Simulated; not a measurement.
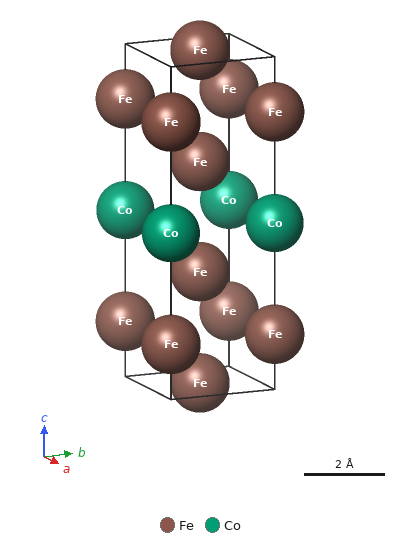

**Figure 1.** The structure as given in the input (spheres-only view of the cell of the calculation, seen slightly off an axis). An atom can appear more than once, as a periodic image.

**Geometry relaxation, with input and output: Fe₅Co (part 1 of 2)**

The run: geometry relaxation of Fe₅Co (6 atoms in the cell). Method and program: DFT PBE, scalar-relativistic, plane waves, PAW, spin-polarised.

The structure was made by a generator, so it may or may not be a known phase. Figures and captions count atoms from 1; the log counts them from 0 in places.

## Input
```yaml
crystal:
  lattice:
    - [2.8424291, 0.0, 0.0]
    - [0.0, 2.8424291, 0.0]
    - [0.0, 0.0, 8.5644352]
  atoms:
    - { symbol: Fe, position: [0.0, 0.0, 0.834146], spin: 2.64 }
    - { symbol: Fe, position: [0.5, 0.5, 0.0], spin: 2.56 }
    - { symbol: Fe, position: [0.0, 0.0, 0.165854], spin: 2.64 }
    - { symbol: Fe, position: [0.5, 0.5, 0.334578], spin: 2.9 }
    - { symbol: Fe, position: [0.5, 0.5, 0.665422], spin: 2.9 }
    - { symbol: Co, position: [0.0, 0.0, 0.5], spin: 1.99 }
basis:
  ecutwfc: 420
kpoints:
  mp_grid: { grid: [14, 14, 6] }
hamiltonian:
  xc: pbe
scf:
  occupations: { method: gaussian, width: 0.2 }
output:
  forces: true
  stress: true
  eigenvalues: true
  populations: true
magnetization:
  spin_polarized: true
relax:
  adjacent_minimum: "off"
  f_tol: 0.001
  max_steps: 60
  cell: { stress_tol: 0.01 }
```

Hardware: 4 threads of Intel Xeon (Granite Rapids), 192 GiB of memory available, shared host.

Launch command:
```bash
dft run input.yaml --threads 4 --pin off --max-ram 8192MiB --backend cpu --events-out ev --progress --plain --runs-dir out
```

## What the program printed
```
Engine: dft, x86_64-unknown-linux-gnu
Pseudopotentials: kind: paw
Pseudopotential: Fe, paw, valence charge 16, recommended cutoff 420 eV (normal), Fe.paw
Pseudopotential: Co, paw, valence charge 17, recommended cutoff 420 eV (normal), Co.paw
Functional definition: PBE
  parameter kappa = 0.804
  parameter beta = 0.06672455060314922
  exchange = pbe_x(kappa = kappa, mu = beta*pi^2/3)
  correlation = pbe_c(beta = beta)
Crystal: 6 atoms, lattice volume = 69.196 Å³
Basis set: ecut = 420 eV, 1353 PW (Γ), exchange–correlation on 40×40×120 points (8 copies of the dense FFT grid, shifted against one another)
Bands: 68, of which v1, the nominal top of the filled ones, is band 49 counted from 1 (48 counted from 0)
Symmetry: 16 space group operations
Space group: P4/mmm (ITA 123), of the structure as read, at distance tolerance 4.1e-5 Å
Magnetic group: BNS 123.339 (UNI 999), of the structure as read, at distance tolerance 4.1e-5 Å
k-points: 144 of 1176
Non-local potential: Fe, projectors of the file, l = 0: 3, l = 1: 2, l = 2: 3, l = 3: 1
Non-local potential: Co, projectors of the file, l = 0: 3, l = 1: 2, l = 2: 3, l = 3: 1
PAW form: soft (Blöchl's): semilocal exchange-correlation on the pseudo side does not see the compensation charge
PAW one-centre angular grid: Fe, 590 points (default); XC on 64 Gauss nodes
PAW one-centre angular grid: Co, 590 points (default); XC on 64 Gauss nodes
Initial density: superposition of atomic densities (chi_scale 0.1, normalization cell)
Starting moments: Σ|m| = 15.63 μB on 6 of 6 sites
Initial wavefunctions: pseudopotential atomic-orbital guess
Functional: x = pbe(κ = 0.804, μ = 0.2195149727645171), c = pbe(β = 0.06672455060314922)
SCF iter   1: F=—  HF=-27528.023920 eV  |F-HF|=—  |Δ(HF+E_count)|=         —  Δρ=7.93e-2 (↑5.03e-2 ↓7.93e-2)  dr2=7.03e0  dr2_m=4.24e-1  M=14.057 μB ∫|m|=14.325 μB  β_m=0.30  ethr=3.10e-3  ⟨swp⟩=4.7  Hψ=58967  notcnv=0  defer=216
Mixer restart at iter 1: flushing history
preconditioner: auto → Kerker (q_TF=auto, 2.886 Å⁻¹)  [metal: Δε(μ)=0.001 eV  Ē_g=8.181 eV  σ=0.200 eV  W_gap=0.00  n_scr=26 (ndim 8)  ℏωp=31.2 eV  f_vac=0.000  D(μ)=4.32/eV (n_scr^D=48)]
spin=Collinear: Kerker preconditioning applied to the charge; magnetization (m = ρ↑ − ρ↓) channel mixes plain (no charge-response kernel on spin).
SCF iter   2: F=—  HF=-27525.970660 eV  |F-HF|=—  |Δ(HF+E_count)|=    2.05e0  Δρ=4.06e-2 (↑1.31e-2 ↓4.06e-2)  dr2=1.04e0  dr2_m=3.16e-1  M=14.146 μB ∫|m|=14.537 μB  β_m=0.39  ethr=3.10e-3  ⟨swp⟩=2.2  Hψ=31558  notcnv=0  defer=1991
SCF iter   3: F=—  HF=-27527.314604 eV  |F-HF|=—  |Δ(HF+E_count)|=    1.34e0  Δρ=1.53e-2 (↑1.53e-2 ↓1.51e-2)  dr2=1.80e-1  dr2_m=1.19e-1  M=14.065 μB ∫|m|=14.632 μB  β_m=0.61  ethr=1.07e-3  ⟨swp⟩=1.9  Hψ=23137  notcnv=0  defer=1985
SCF iter   4: F=—  HF=-27528.607062 eV  |F-HF|=—  |Δ(HF+E_count)|=         —  Δρ=1.17e-2 (↑1.12e-2 ↓1.17e-2)  dr2=2.03e-1  dr2_m=1.32e-2  M=13.897 μB ∫|m|=14.625 μB  β_m=0.61  ethr=1.85e-4  ⟨swp⟩=2.0  Hψ=32757  notcnv=0  defer=2024
Mixer restart at iter 4: flushing history
SCF iter   5: F=—  HF=-27528.760921 eV  |F-HF|=—  |Δ(HF+E_count)|=   1.54e-1  Δρ=5.43e-3 (↑5.43e-3 ↓4.22e-3)  dr2=5.31e-2  dr2_m=1.73e-3  M=13.831 μB ∫|m|=14.596 μB  β_m=0.59  ethr=1.85e-4  ⟨swp⟩=2.0  Hψ=38806  notcnv=0  defer=2030
SCF iter   6: F=—  HF=-27528.770232 eV  |F-HF|=—  |Δ(HF+E_count)|=   9.31e-3  Δρ=4.74e-3 (↑3.34e-3 ↓4.74e-3)  dr2=3.22e-2  dr2_m=1.18e-3  M=13.819 μB ∫|m|=14.596 μB  β_m=0.66  ethr=5.48e-5  ⟨swp⟩=2.0  Hψ=36667  notcnv=0  defer=2022
SCF iter   7: F=—  HF=-27528.779135 eV  |F-HF|=—  |Δ(HF+E_count)|=   8.90e-3  Δρ=1.47e-3 (↑1.09e-3 ↓1.47e-3)  dr2=2.12e-3  dr2_m=2.90e-4  M=13.791 μB ∫|m|=14.591 μB  β_m=0.72  ethr=3.31e-5  ⟨swp⟩=2.0  Hψ=34392  notcnv=0  defer=2025
SCF iter   8: F=—  HF=-27528.779957 eV  |F-HF|=—  |Δ(HF+E_count)|=   8.22e-4  Δρ=1.66e-3 (↑1.66e-3 ↓1.13e-3)  dr2=2.11e-3  dr2_m=3.79e-4  M=13.770 μB ∫|m|=14.571 μB  β_m=0.72  ethr=2.19e-6  ⟨swp⟩=2.4  Hψ=31463  notcnv=0  defer=2026
SCF iter   9: F=—  HF=-27528.779761 eV  |F-HF|=—  |Δ(HF+E_count)|=   1.96e-4  Δρ=5.50e-4 (↑5.50e-4 ↓2.56e-4)  dr2=3.37e-4  dr2_m=5.24e-5  M=13.787 μB ∫|m|=14.585 μB  β_m=0.74  ethr=2.18e-6  ⟨swp⟩=2.0  Hψ=33658  notcnv=0  defer=2024
SCF iter  10: F=—  HF=-27528.779956 eV  |F-HF|=—  |Δ(HF+E_count)|=   1.95e-4  Δρ=2.69e-4 (↑2.69e-4 ↓1.56e-4)  dr2=7.43e-5  dr2_m=7.30e-6  M=13.783 μB ∫|m|=14.583 μB  β_m=0.69  ethr=3.47e-7  ⟨swp⟩=2.2  Hψ=24304  notcnv=0  defer=2024
SCF iter  11: F=—  HF=-27528.779947 eV  |F-HF|=—  |Δ(HF+E_count)|=   8.11e-6  Δρ=1.45e-4 (↑1.07e-4 ↓1.45e-4)  dr2=2.28e-5  dr2_m=2.02e-6  M=13.781 μB ∫|m|=14.582 μB  β_m=0.69  ethr=7.66e-8  ⟨swp⟩=2.0  Hψ=30665  notcnv=0  defer=2024
SCF iter  12: F=—  HF=-27528.779951 eV  |F-HF|=—  |Δ(HF+E_count)|=   3.78e-6  Δρ=6.46e-5 (↑2.50e-5 ↓6.46e-5)  dr2=3.18e-6  dr2_m=4.03e-7  M=13.781 μB ∫|m|=14.582 μB  β_m=0.85  ethr=2.35e-8  ⟨swp⟩=2.0  Hψ=27039  notcnv=0  defer=2024
SCF iter  13: F=—  HF=-27528.779952 eV  |F-HF|=—  |Δ(HF+E_count)|=   4.14e-7  Δρ=2.02e-5 (↑2.02e-5 ↓1.05e-5)  dr2=6.44e-7  dr2_m=5.39e-8  M=13.781 μB ∫|m|=14.582 μB  β_m=0.86  ethr=3.28e-9  ⟨swp⟩=2.0  Hψ=26383  notcnv=0  defer=2024
SCF iter  14: F=—  HF=-27528.779952 eV  |F-HF|=—  |Δ(HF+E_count)|=   2.17e-7  Δρ=1.56e-5 (↑1.56e-5 ↓8.01e-6)  dr2=3.05e-7  dr2_m=1.52e-8  M=13.781 μB ∫|m|=14.582 μB  β_m=0.68  ethr=6.63e-10  ⟨swp⟩=2.0  Hψ=26553  notcnv=0  defer=2024
SCF iter  15: F=—  HF=-27528.779952 eV  |F-HF|=—  |Δ(HF+E_count)|=   4.11e-8  Δρ=2.70e-6 (↑2.58e-6 ↓2.70e-6)  dr2=1.78e-8  dr2_m=1.03e-9  M=13.781 μB ∫|m|=14.582 μB  β_m=0.80  ethr=3.14e-10  ⟨swp⟩=2.0  Hψ=25896  notcnv=0  defer=2024
SCF iter  16: F=-27528.779952 eV  HF=-27528.779952 eV  |F-HF|=1.25e-8  |Δ(HF+E_count)|=   6.93e-9  Δρ=2.67e-6 (↑2.67e-6 ↓2.56e-6)  dr2=1.44e-8  dr2_m=4.21e-10  M=13.781 μB ∫|m|=14.582 μB  ethr=1.84e-11  ⟨swp⟩=7.5  Hψ=82949  notcnv=0
SCF 1 converged in 16 iterations: F = -27528.779952 eV  dr2 = 1.44e-8
  greatest PAW one-centre occupation: 1.002 electrons in one spin orbital (limit 2), on the Fe atom at site 4 (counted from 0), in its partial waves of l = 1
relax step   1: F+E_penalty+E_count = -27528.77995177 eV  Δ(F+E_penalty+E_count) = +0.000e0 eV  max|allowed force component| = 2.308e-2 eV/Å  Δτ_max = 0.0000 Å  P = -0.290 GPa  Ω = 69.196 Å³  (16 SCF iters, dr2 threshold 1.00e-7 eV, accepted)
Crystal: 6 atoms, lattice volume = 69.130 Å³
Initial density: handed on by an earlier stage of this run
Starting moments: Σ|m| = 15.63 μB on 6 of 6 sites; this step starts from the density that it was given
Initial wavefunctions: those handed on with the density
iter 1 solved again at ethr=8.43e-8 eV; its pass at ethr=3.10e-3 eV (dr2=8.18e-5 eV) is discarded
SCF iter   1: F=—  HF=-27528.780160 eV  |F-HF|=—  |Δ(HF+E_count)|=         —  Δρ=5.58e-4 (↑5.58e-4 ↓2.64e-4)  dr2=8.84e-5  dr2_m=9.29e-5  M=13.768 μB ∫|m|=14.567 μB  β_m=0.65  ethr=8.43e-8  ⟨swp⟩=2.0  Hψ=73495  notcnv=0
preconditioner: auto → none  [metal: Δε(μ)=0.003 eV  Ē_g=8.320 eV  σ=0.200 eV  W_gap=0.01  n_scr=4 (ndim 8)  ℏωp=31.3 eV  f_vac=0.000  D(μ)=4.42/eV (n_scr^D=48)]
SCF iter   2: F=—  HF=-27528.780159 eV  |F-HF|=—  |Δ(HF+E_count)|=   1.78e-6  Δρ=2.66e-4 (↑2.66e-4 ↓2.09e-4)  dr2=1.52e-4  dr2_m=1.69e-6  M=13.772 μB ∫|m|=14.572 μB  β_m=0.36  ethr=8.43e-8  ⟨swp⟩=2.0  Hψ=32903  notcnv=0
SCF iter   3: F=—  HF=-27528.780129 eV  |F-HF|=—  |Δ(HF+E_count)|=   3.00e-5  Δρ=1.54e-4 (↑1.11e-4 ↓1.54e-4)  dr2=4.44e-5  dr2_m=9.96e-6  M=13.770 μB ∫|m|=14.569 μB  β_m=0.34  ethr=8.43e-8  ⟨swp⟩=2.0  Hψ=27724  notcnv=0
SCF iter   4: F=—  HF=-27528.780133 eV  |F-HF|=—  |Δ(HF+E_count)|=   3.95e-6  Δρ=1.28e-4 (↑1.28e-4 ↓9.23e-5)  dr2=6.31e-6  dr2_m=7.43e-6  M=13.769 μB ∫|m|=14.568 μB  β_m=0.34  ethr=4.58e-8  ⟨swp⟩=1.7  Hψ=21074  notcnv=0
SCF iter   5: F=—  HF=-27528.780136 eV  |F-HF|=—  |Δ(HF+E_count)|=   3.05e-6  Δρ=3.56e-5 (↑3.31e-5 ↓3.56e-5)  dr2=2.52e-7  dr2_m=6.80e-7  M=13.769 μB ∫|m|=14.568 μB  β_m=0.55  ethr=6.51e-9  ⟨swp⟩=1.1  Hψ=19617  notcnv=0
SCF iter   6: F=—  HF=-27528.780138 eV  |F-HF|=—  |Δ(HF+E_count)|=   2.27e-6  Δρ=2.56e-5 (↑2.56e-5 ↓1.83e-5)  dr2=8.22e-7  dr2_m=6.08e-8  M=13.768 μB ∫|m|=14.568 μB  β_m=0.43  ethr=2.60e-10  ⟨swp⟩=2.0  Hψ=33828  notcnv=0
SCF iter   7: F=—  HF=-27528.780138 eV  |F-HF|=—  |Δ(HF+E_count)|=   2.72e-7  Δρ=5.80e-6 (↑4.15e-6 ↓5.80e-6)  dr2=4.88e-8  dr2_m=4.25e-9  M=13.768 μB ∫|m|=14.567 μB  β_m=0.58  ethr=2.60e-10  ⟨swp⟩=2.0  Hψ=33686  notcnv=0
SCF iter   8: F=—  HF=-27528.780138 eV  |F-HF|=—  |Δ(HF+E_count)|=   1.51e-7  Δρ=3.71e-6 (↑3.71e-6 ↓2.82e-6)  dr2=1.14e-8  dr2_m=4.38e-9  M=13.768 μB ∫|m|=14.567 μB  β_m=0.66  ethr=5.04e-11  ⟨swp⟩=2.0  Hψ=29343  notcnv=0
SCF iter   9: F=—  HF=-27528.780138 eV  |F-HF|=—  |Δ(HF+E_count)|=   3.69e-8  Δρ=2.91e-6 (↑2.91e-6 ↓1.97e-6)  dr2=1.00e-8  dr2_m=1.70e-9  M=13.768 μB ∫|m|=14.567 μB  β_m=0.64  ethr=1.17e-11  ⟨swp⟩=2.0  Hψ=33677  notcnv=0
SCF iter  10: F=-27528.780138 eV  HF=-27528.780138 eV  |F-HF|=2.66e-8  |Δ(HF+E_count)|=   1.92e-8  Δρ=4.58e-6 (↑1.47e-6 ↓4.58e-6)  dr2=2.85e-8  dr2_m=2.61e-9  M=13.768 μB ∫|m|=14.567 μB  ethr=1.03e-11  ⟨swp⟩=1.7  Hψ=50739  notcnv=0
SCF 2 converged in 10 iterations: F = -27528.780138 eV  dr2 = 2.85e-8
relax step   2: F+E_penalty+E_count = -27528.78013832 eV  Δ(F+E_penalty+E_count) = -1.866e-4 eV  max|allowed force component| = 1.064e-2 eV/Å  Δτ_max = 0.0013 Å  P = -0.132 GPa  Ω = 69.130 Å³  energy of the carried Pulay correction = +4.593e-5 eV  (10 SCF iters, dr2 threshold 2.52e-7 eV, accepted)
Crystal: 6 atoms, lattice volume = 69.075 Å³
iter 1 solved again at ethr=5.75e-8 eV; its pass at ethr=3.10e-3 eV (dr2=5.58e-5 eV) is discarded
SCF iter   1: F=—  HF=-27528.780229 eV  |F-HF|=—  |Δ(HF+E_count)|=         —  Δρ=4.63e-4 (↑4.63e-4 ↓2.18e-4)  dr2=6.04e-5  dr2_m=6.39e-5  M=13.757 μB ∫|m|=14.554 μB  β_m=0.65  ethr=5.75e-8  ⟨swp⟩=2.0  Hψ=73516  notcnv=0
preconditioner: auto → none  [metal: Δε(μ)=0.005 eV  Ē_g=8.325 eV  σ=0.200 eV  W_gap=0.01  n_scr=4 (ndim 8)  ℏωp=31.3 eV  f_vac=0.000  D(μ)=4.43/eV (n_scr^D=48)]
SCF iter   2: F=—  HF=-27528.780227 eV  |F-HF|=—  |Δ(HF+E_count)|=   1.90e-6  Δρ=2.21e-4 (↑2.21e-4 ↓1.74e-4)  dr2=1.01e-4  dr2_m=1.13e-6  M=13.761 μB ∫|m|=14.558 μB  β_m=0.37  ethr=5.75e-8  ⟨swp⟩=2.0  Hψ=32915  notcnv=0
SCF iter   3: F=—  HF=-27528.780207 eV  |F-HF|=—  |Δ(HF+E_count)|=   2.00e-5  Δρ=1.26e-4 (↑9.30e-5 ↓1.26e-4)  dr2=2.83e-5  dr2_m=6.87e-6  M=13.758 μB ∫|m|=14.556 μB  β_m=0.35  ethr=5.75e-8  ⟨swp⟩=2.0  Hψ=27762  notcnv=0
SCF iter   4: F=—  HF=-27528.780210 eV  |F-HF|=—  |Δ(HF+E_count)|=   3.11e-6  Δρ=1.08e-4 (↑1.08e-4 ↓7.54e-5)  dr2=5.68e-6  dr2_m=5.08e-6  M=13.758 μB ∫|m|=14.555 μB  β_m=0.34  ethr=2.92e-8  ⟨swp⟩=1.7  Hψ=21554  notcnv=0
SCF iter   5: F=—  HF=-27528.780212 eV  |F-HF|=—  |Δ(HF+E_count)|=   1.95e-6  Δρ=2.96e-5 (↑2.84e-5 ↓2.96e-5)  dr2=2.14e-7  dr2_m=4.82e-7  M=13.758 μB ∫|m|=14.555 μB  β_m=0.55  ethr=5.86e-9  ⟨swp⟩=1.0  Hψ=19589  notcnv=0
SCF iter   6: F=—  HF=-27528.780213 eV  |F-HF|=—  |Δ(HF+E_count)|=   1.57e-6  Δρ=2.12e-5 (↑2.12e-5 ↓1.56e-5)  dr2=5.83e-7  dr2_m=4.01e-8  M=13.757 μB ∫|m|=14.555 μB  β_m=0.43  ethr=2.21e-10  ⟨swp⟩=2.0  Hψ=33790  notcnv=0
SCF iter   7: F=—  HF=-27528.780213 eV  |F-HF|=—  |Δ(HF+E_count)|=   2.13e-7  Δρ=5.23e-6 (↑3.33e-6 ↓5.23e-6)  dr2=3.48e-8  dr2_m=3.38e-9  M=13.757 μB ∫|m|=14.555 μB  β_m=0.56  ethr=2.21e-10  ⟨swp⟩=2.1  Hψ=30360  notcnv=0
SCF iter   8: F=—  HF=-27528.780214 eV  |F-HF|=—  |Δ(HF+E_count)|=   1.13e-7  Δρ=3.32e-6 (↑3.32e-6 ↓2.57e-6)  dr2=7.04e-9  dr2_m=3.97e-9  M=13.757 μB ∫|m|=14.555 μB  β_m=0.70  ethr=3.59e-11  ⟨swp⟩=2.0  Hψ=32337  notcnv=0
SCF iter   9: F=—  HF=-27528.780214 eV  |F-HF|=—  |Δ(HF+E_count)|=   2.95e-8  Δρ=2.91e-6 (↑2.91e-6 ↓1.94e-6)  dr2=9.23e-9  dr2_m=1.52e-9  M=13.757 μB ∫|m|=14.555 μB  β_m=0.65  ethr=7.26e-12  ⟨swp⟩=2.0  Hψ=33737  notcnv=0
SCF iter  10: F=-27528.780214 eV  HF=-27528.780214 eV  |F-HF|=1.07e-8  |Δ(HF+E_count)|=   1.10e-8  Δρ=3.47e-6 (↑6.96e-7 ↓3.47e-6)  dr2=1.18e-8  dr2_m=1.59e-9  M=13.757 μB ∫|m|=14.555 μB  ethr=7.26e-12  ⟨swp⟩=1.1  Hψ=54644  notcnv=0
the search or the solves at the SCF's close seem to have found levels that the self-consistency loop had missed (the run counts 1). By its estimate they hold under 1e-12 electrons; where the run keeps them, the occupations were computed again with them
SCF 3 converged in 10 iterations: F = -27528.780214 eV  dr2 = 1.18e-8
relax step   3: F+E_penalty+E_count = -27528.78021363 eV  Δ(F+E_penalty+E_count) = -7.530e-5 eV  max|allowed force component| = 2.723e-4 eV/Å  Δτ_max = 0.0011 Å  P = +0.000 GPa  Ω = 69.075 Å³  energy of the carried Pulay correction = +8.439e-5 eV  (10 SCF iters, dr2 threshold 5.70e-8 eV, accepted)
Initial wavefunctions: pseudopotential atomic-orbital guess (no wavefunctions were taken with the density)
iter 1 solved again at ethr=5.78e-9 eV; its pass at ethr=3.10e-3 eV (dr2=5.61e-6 eV) is discarded
```

Time and hardware: the PBE cell relaxation behind this (6 atoms in its input) took 87 s of wall time on 4 threads of Intel Xeon 6975P-C (Granite Rapids). The machine was shared, so the time is rough. The program was a development build.
